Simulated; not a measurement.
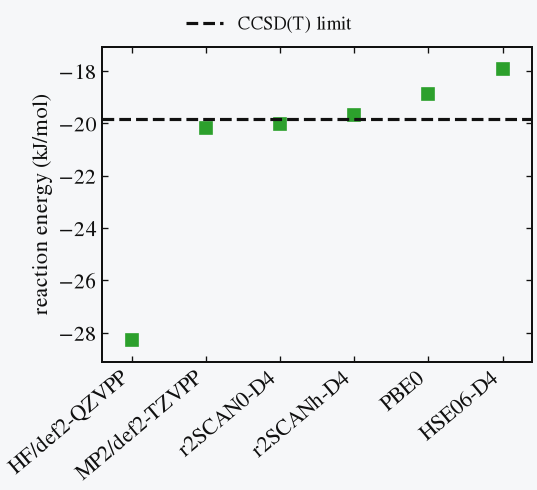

Electronic reaction energy of CH₅BOS (COBS) + HCl (Cl) → CH₄BClO (COBCl) + H₂S (S) (SMILES in brackets) at several levels (functionals in def2-TZVPP unless a basis is named), isolated molecules at PBE0-D4 triple-zeta geometries, minima by their frequencies, no zero-point or thermal terms. The line is frozen-core CCSD(T) at the basis limit (MP2 extrapolated from triple and quadruple zeta, plus CCSD(T) less MP2 in a smaller set). No dispersion term is added to PBE0. The distance of MP2/def2-TZVPP to the limit includes basis error.

What do zero-point energy and temperature add?

Answer. Zero-point change −0.7 kJ/mol; at 298.15 K and 1 bar the CCSD(T) limit plus thermal terms gives an enthalpy of reaction of −20.5 and a free energy of −23.9 kJ/mol (harmonic PBE0-D4 modes, ideal gas).

Which level comes closest to the line (CCSD(T) limit), and which misses most?

Answer. Closest r2SCANh-D4 (−19.7 kJ/mol) and r2SCAN0-D4 (−20.0 kJ/mol), against −19.8 kJ/mol; farthest HF/def2-QZVPP (−28.3 kJ/mol).

Known limits of this run: one conformer of each flexible molecule.
